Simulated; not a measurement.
# Be/HfSe₂/Ca, plane by plane

A film of HfSe₂ between Be and Ca, with empty space beyond the electrodes. The picture shows the structure after relaxing the atoms with PBE with D3(BJ) dispersion.

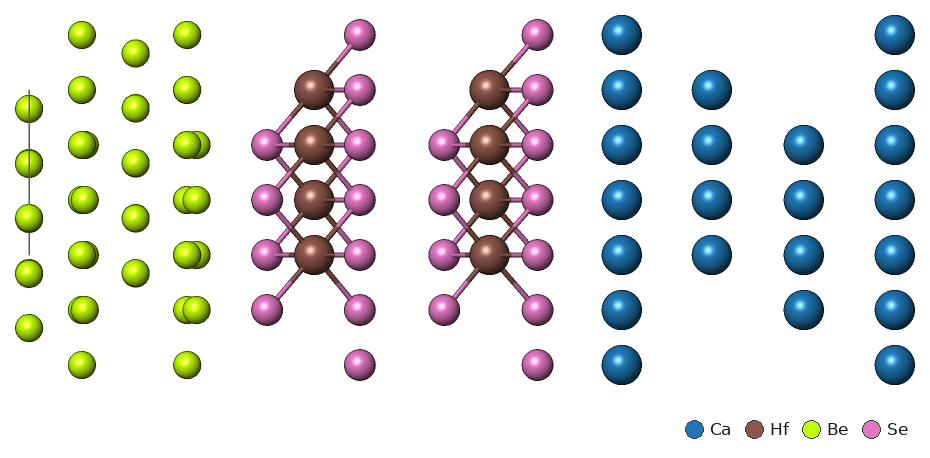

Left to right the picture shows four planes of Be, six planes that each hold Hf or Se, and four planes of Ca. From its first to its last plane the HfSe₂ film measures 9.22 Å. Next to it the electrodes' nearest planes stand 2.62 Å away on the left and 2.87 Å on the right. To share one net in the plane, the materials are stretched (+) or compressed (−) along the interface: Be by −4.2 % and Ca by −3.9 %.

| plane | atoms | distance to the next (Å) |
| --- | --- | --- |
| 1 | 3 Be | 1.83 |
| 2 | 3 Be | 1.80 |
| 3 | 3 Be | 1.86 |
| 4 | 3 Be | 2.62 |
| 5 | 1 Se | 1.60 |
| 6 | 1 Hf | 1.56 |
| 7 | 1 Se | 2.88 |
| 8 | 1 Se | 1.54 |
| 9 | 1 Hf | 1.64 |
| 10 | 1 Se | 2.87 |
| 11 | 1 Ca | 3.07 |
| 12 | 1 Ca | 3.13 |
| 13 | 1 Ca | 3.10 |
| 14 | 1 Ca |  |

Measured cost: 3.9 min on 4 threads of Arm Neoverse V1, shared host (relaxation of atoms, PBE+D3(BJ), Ca2HfBe6Se2, 22 atoms, k-mesh 8×8×1, cutoff 420 eV).
